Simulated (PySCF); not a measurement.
# H2O: NMR shifts at several levels of theory

Aim: compute the NMR shifts of H2O (`O`) at several levels, and see how far they spread and what each costs.

The runs use PySCF 2.14.0, with density-fitted response routines of our own; the level of theory stands in each step. All values are computed, except where a source is named. Atoms count from 0, in the outputs and in this text.

### Step 1. The molecule as given

3 atoms, charge 0, multiplicity 1; geometry from: GFN2-xTB.

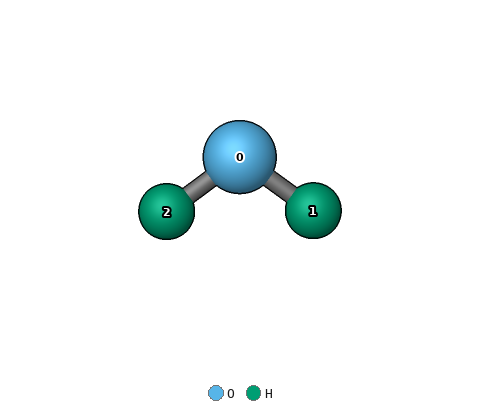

As it starts; oxygen blue, hydrogen teal, atoms numbered.

### Step 2. Nuclear shieldings: X3LYP/MINI

Job settings and geometry (Å):

```
{"job": {"kind": "nmr", "xc": "X3LYP", "basis": "MINI", "pop": false}, "charge": 0, "multiplicity": 1}
O      0.004291     0.378521    -0.002555
H     -0.768585    -0.189524    -0.011120
H      0.775774    -0.191535     0.001121
```

With the program's defaults for keys left out, this is: GIAO X3LYP/MINI NMR shielding, non-relativistic, gas phase.

Launch:

```bash
OMP_NUM_THREADS=1 python probes_run.py task.json out
```

The driver reads the jobs from task.json and runs them one after another.

Output:

```text
coarse grid: 2328 points
cycle   1  E = -75.7351394844  dE =  1.208e-01  |g| = 4.243e-01  |ddm| = 1.715e+00
cycle   2  E = -75.7695131496  dE = -3.437e-02  |g| = 3.149e-01  |ddm| = 1.184e+00
cycle   3  E = -75.8037221953  dE = -3.421e-02  |g| = 1.711e-03  |ddm| = 4.828e-01
cycle   4  E = -75.8037235187  dE = -1.323e-06  |g| = 1.474e-04  |ddm| = 4.216e-03
final grid: 21952 points
cycle   5  E = -75.8128346353  dE = -1.673e-06  |g| = 2.118e-03  |ddm| = 7.331e-03
cycle   6  E = -75.8128353868  dE = -7.515e-07  |g| = 1.529e-03  |ddm| = 5.540e-03
cycle   7  E = -75.8128361876  dE = -8.009e-07  |g| = 4.388e-06  |ddm| = 2.295e-03
cycle   8  E = -75.8128361877  dE = -9.919e-12  |g| = 4.107e-08  |ddm| = 1.306e-05
converged SCF energy = -75.8128361877

GIAO shielding tensors (ppm)
atom      isotropic    diamagn.    paramagn.     s11        s22        s33       span
  0 O      372.532     382.337      -9.805    365.224    368.970    383.403     18.180
  1 H       30.685      26.555       4.130     24.217     26.361     41.478     17.261
  2 H       30.685      26.556       4.129     24.217     26.361     41.477     17.260
```

Wall time 0.5 s (1 thread of Intel Xeon at 2.30GHz, shared host).

The references, computed at this level on geometries of the same kind, shield at (ppm): ¹H TMS 30.74, ¹⁷O H2O 372.5. Their shielding less the atom's gives the shift. The references are single molecules in the gas phase, so shifts against H2O, NH3, PH3, H3PO4 or CFCl3 are not on the usual liquid scales and can be off by tens of ppm. This molecule is itself the reference for ¹⁷O, where its shift is zero by definition. Atoms listed in one row are averaged.

```tsv
atoms	environment	σ (ppm)	δ (ppm)
H1, H2	hydrogen on an oxygen	30.69	0.06
O0	oxygen bonded to 2 H	372.5	0.0
```

### Step 3. Shielding tensors: PW91/MINI

Job settings and geometry (Å):

```
{"job": {"kind": "nmr", "xc": "PW91", "basis": "MINI", "pop": false}, "charge": 0, "multiplicity": 1}
O      0.004291     0.378521    -0.002555
H     -0.768585    -0.189524    -0.011120
H      0.775774    -0.191535     0.001121
```

Method: GIAO PW91/MINI NMR shielding, non-relativistic, gas phase.

Output:

```text
coarse grid: 2328 points
cycle   1  E = -75.7182374982  dE =  1.612e-01  |g| = 4.633e-01  |ddm| = 1.708e+00
cycle   2  E = -75.7117169619  dE =  6.521e-03  |g| = 4.930e-01  |ddm| = 1.547e+00
cycle   3  E = -75.7986232857  dE = -8.691e-02  |g| = 5.898e-03  |ddm| = 8.293e-01
cycle   4  E = -75.7986381503  dE = -1.486e-05  |g| = 1.345e-04  |ddm| = 1.363e-02
cycle   5  E = -75.7986381568  dE = -6.561e-09  |g| = 1.537e-05  |ddm| = 2.088e-04
final grid: 21952 points
cycle   6  E = -75.8090843489  dE = -2.586e-07  |g| = 3.272e-03  |ddm| = 9.229e-03
cycle   7  E = -75.8090840731  dE =  2.758e-07  |g| = 3.373e-03  |ddm| = 1.028e-02
cycle   8  E = -75.8090880211  dE = -3.948e-06  |g| = 1.044e-05  |ddm| = 5.297e-03
cycle   9  E = -75.8090880211  dE = -4.584e-11  |g| = 1.328e-07  |ddm| = 2.182e-05
converged SCF energy = -75.8090880211

GIAO shielding tensors (ppm)
atom      isotropic    diamagn.    paramagn.     s11        s22        s33       span
  0 O      365.314     382.061     -16.747    356.996    362.664    376.282     19.286
  1 H       30.823      26.566       4.257     24.425     26.711     41.334     16.909
  2 H       30.823      26.567       4.256     24.425     26.711     41.332     16.907
```

It took 0.22 s on 1 thread of Intel Xeon at 2.30GHz, shared host.

In short: δ O0 0.0, H1 -0.22 ppm (means over like atoms).

### Step 4. NMR shieldings: HF/6-31G-J

Job settings and geometry (Å):

```
{"job": {"kind": "nmr", "xc": "HF", "basis": "6-31G-J", "pop": false}, "charge": 0, "multiplicity": 1}
O      0.004291     0.378521    -0.002555
H     -0.768585    -0.189524    -0.011120
H      0.775774    -0.191535     0.001121
```

Level: GIAO HF/6-31G-J NMR shielding, non-relativistic, gas phase.

Output:

```text
final grid: 21952 points
cycle   1  E = -75.9610249402  dE = -1.143e-01  |g| = 4.207e-01  |ddm| = 1.102e+00
cycle   2  E = -75.9894627936  dE = -2.844e-02  |g| = 2.384e-01  |ddm| = 4.069e-01
cycle   3  E = -75.9987146540  dE = -9.252e-03  |g| = 2.193e-02  |ddm| = 1.398e-01
cycle   4  E = -75.9988987900  dE = -1.841e-04  |g| = 3.424e-03  |ddm| = 2.550e-02
cycle   5  E = -75.9989044827  dE = -5.693e-06  |g| = 6.321e-04  |ddm| = 4.734e-03
cycle   6  E = -75.9989046994  dE = -2.167e-07  |g| = 5.490e-05  |ddm| = 1.082e-03
cycle   7  E = -75.9989047010  dE = -1.537e-09  |g| = 1.260e-05  |ddm| = 1.038e-04
cycle   8  E = -75.9989047011  dE = -1.020e-10  |g| = 2.706e-06  |ddm| = 2.598e-05
converged SCF energy = -75.9989047011

GIAO shielding tensors (ppm)
atom      isotropic    diamagn.    paramagn.     s11        s22        s33       span
  0 O      316.128     391.138     -75.010    291.756    305.866    350.763     59.007
  1 H       32.440      29.696       2.743     25.740     27.349     44.231     18.491
  2 H       32.438      29.694       2.745     25.738     27.348     44.229     18.490
```

Wall time 0.1 s (1 thread of Intel Xeon at 2.30GHz, shared host).

This run: σ O0 316.1, H1 32.44 ppm (means over like atoms).

### Step 5. NMR shieldings: LDA/6-31G-J

Job settings and geometry (Å):

```
{"job": {"kind": "nmr", "xc": "LDA", "basis": "6-31G-J", "pop": false}, "charge": 0, "multiplicity": 1}
O      0.004291     0.378521    -0.002555
H     -0.768585    -0.189524    -0.011120
H      0.775774    -0.191535     0.001121
```

Level: GIAO LDA/6-31G-J NMR shielding, non-relativistic, gas phase.

Output:

```text
coarse grid: 2328 points
cycle   1  E = -75.7322932517  dE =  9.764e-02  |g| = 7.837e-01  |ddm| = 1.136e+00
cycle   2  E = -75.4727211373  dE =  2.596e-01  |g| = 1.411e+00  |ddm| = 1.649e+00
cycle   3  E = -75.8461226368  dE = -3.734e-01  |g| = 1.756e-02  |ddm| = 1.191e+00
cycle   4  E = -75.8462052882  dE = -8.265e-05  |g| = 3.560e-03  |ddm| = 2.992e-02
cycle   5  E = -75.8462075229  dE = -2.235e-06  |g| = 2.463e-04  |ddm| = 1.910e-03
final grid: 21952 points
cycle   6  E = -75.8391008020  dE = -2.281e-05  |g| = 4.650e-03  |ddm| = 8.912e-03
cycle   7  E = -75.8390925571  dE =  8.245e-06  |g| = 8.396e-03  |ddm| = 8.181e-03
cycle   8  E = -75.8391046313  dE = -1.207e-05  |g| = 7.360e-05  |ddm| = 5.222e-03
cycle   9  E = -75.8391046329  dE = -1.652e-09  |g| = 1.035e-05  |ddm| = 9.943e-05
cycle  10  E = -75.8391046330  dE = -2.390e-11  |g| = 4.939e-07  |ddm| = 9.970e-06
converged SCF energy = -75.8391046330

GIAO shielding tensors (ppm)
atom      isotropic    diamagn.    paramagn.     s11        s22        s33       span
  0 O      315.556     386.579     -71.022    291.121    312.015    343.532     52.411
  1 H       32.318      29.430       2.888     25.729     27.410     43.816     18.086
  2 H       32.317      29.428       2.889     25.729     27.410     43.814     18.085
```

Wall time 0.29 s (1 thread of Intel Xeon at 2.30GHz, shared host).

This run: σ O0 315.6, H1 32.32 ppm (means over like atoms).

### Step 6. NMR shieldings: PBE/6-31G-J

Job settings and geometry (Å):

```
{"job": {"kind": "nmr", "xc": "PBE", "basis": "6-31G-J", "pop": false}, "charge": 0, "multiplicity": 1}
O      0.004291     0.378521    -0.002555
H     -0.768585    -0.189524    -0.011120
H      0.775774    -0.191535     0.001121
```

With the program's defaults for keys left out, this is: GIAO PBE/6-31G-J NMR shielding, non-relativistic, gas phase.

Output:

```text
coarse grid: 2328 points
cycle   1  E = -76.2199175604  dE =  9.854e-02  |g| = 7.745e-01  |ddm| = 1.144e+00
cycle   2  E = -75.9737667229  dE =  2.462e-01  |g| = 1.373e+00  |ddm| = 1.660e+00
cycle   3  E = -76.3314519810  dE = -3.577e-01  |g| = 2.005e-02  |ddm| = 1.204e+00
cycle   4  E = -76.3315547020  dE = -1.027e-04  |g| = 3.852e-03  |ddm| = 3.204e-02
cycle   5  E = -76.3315575089  dE = -2.807e-06  |g| = 1.149e-04  |ddm| = 2.741e-03
final grid: 21952 points
cycle   6  E = -76.3170407526  dE = -4.352e-05  |g| = 2.070e-03  |ddm| = 1.193e-02
cycle   7  E = -76.3170400801  dE =  6.725e-07  |g| = 2.735e-03  |ddm| = 2.809e-03
cycle   8  E = -76.3170413027  dE = -1.223e-06  |g| = 4.544e-04  |ddm| = 2.003e-03
cycle   9  E = -76.3170413419  dE = -3.923e-08  |g| = 2.690e-05  |ddm| = 3.556e-04
cycle  10  E = -76.3170413421  dE = -1.689e-10  |g| = 5.494e-07  |ddm| = 2.630e-05
converged SCF energy = -76.3170413421

GIAO shielding tensors (ppm)
atom      isotropic    diamagn.    paramagn.     s11        s22        s33       span
  0 O      306.951     387.505     -80.554    281.366    303.716    335.770     54.404
  1 H       32.851      29.833       3.018     26.406     28.311     43.836     17.431
  2 H       32.850      29.831       3.019     26.405     28.311     43.834     17.430
```

It took 0.26 s on 1 thread of Intel Xeon at 2.30GHz, shared host.

Key values: σ O0 307.0, H1 32.85 ppm (means over like atoms).

### Step 7. Shielding tensors: BLYP/6-31G-J

Job settings and geometry (Å):

```
{"job": {"kind": "nmr", "xc": "BLYP", "basis": "6-31G-J", "pop": false}, "charge": 0, "multiplicity": 1}
O      0.004291     0.378521    -0.002555
H     -0.768585    -0.189524    -0.011120
H      0.775774    -0.191535     0.001121
```

Level: GIAO BLYP/6-31G-J NMR shielding, non-relativistic, gas phase.

Output:

```text
coarse grid: 2328 points
cycle   1  E = -76.2768030470  dE =  1.122e-01  |g| = 8.150e-01  |ddm| = 1.147e+00
cycle   2  E = -75.9757710694  dE =  3.010e-01  |g| = 1.485e+00  |ddm| = 1.851e+00
cycle   3  E = -76.3995191657  dE = -4.237e-01  |g| = 2.397e-02  |ddm| = 1.388e+00
cycle   4  E = -76.3996693663  dE = -1.502e-04  |g| = 4.526e-03  |ddm| = 3.959e-02
cycle   5  E = -76.3996734547  dE = -4.088e-06  |g| = 1.135e-04  |ddm| = 3.745e-03
final grid: 21952 points
cycle   6  E = -76.3847647808  dE = -3.968e-05  |g| = 3.613e-03  |ddm| = 1.176e-02
cycle   7  E = -76.3847600214  dE =  4.759e-06  |g| = 6.350e-03  |ddm| = 6.482e-03
cycle   8  E = -76.3847670184  dE = -6.997e-06  |g| = 1.190e-04  |ddm| = 4.180e-03
cycle   9  E = -76.3847670210  dE = -2.603e-09  |g| = 1.972e-05  |ddm| = 1.070e-04
cycle  10  E = -76.3847670211  dE = -9.794e-11  |g| = 1.231e-06  |ddm| = 2.235e-05
converged SCF energy = -76.3847670211

GIAO shielding tensors (ppm)
atom      isotropic    diamagn.    paramagn.     s11        s22        s33       span
  0 O      303.639     386.937     -83.299    278.800    300.306    331.811     53.011
  1 H       32.969      29.888       3.081     26.575     28.588     43.744     17.169
  2 H       32.968      29.886       3.082     26.574     28.588     43.742     17.168
```

Wall time 0.34 s (1 thread of Intel Xeon at 2.30GHz, shared host).

This run: σ O0 303.6, H1 32.97 ppm (means over like atoms).

(Part 1 of 2 ends here.)
